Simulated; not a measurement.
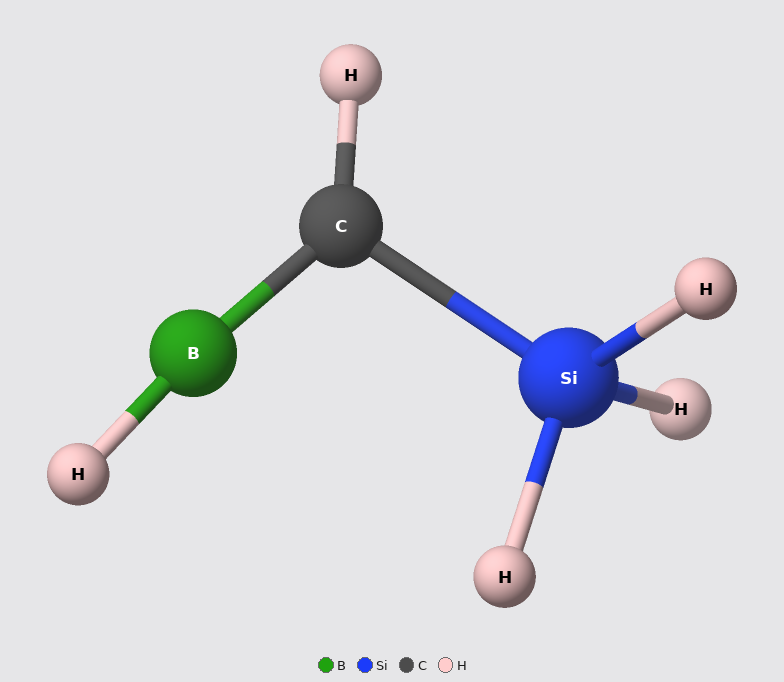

Computed geometry: PBE0-D4/def2-TZVP optimisation. No frequency run is at hand to confirm it as a minimum. Properties computed with RKS r2SCAN-D4/def2-TZVPP.

Computed properties:

The species is CH₅BSi.
- dispersion correction: −3.1 kJ/mol

Run time: the r2SCAN-D4/def2-TZVPP run behind this (8 atoms in its input) took 2.7 s (wall time) on 2 threads of Arm Neoverse V1. The host was shared, so the time is rough. The program was a development build.
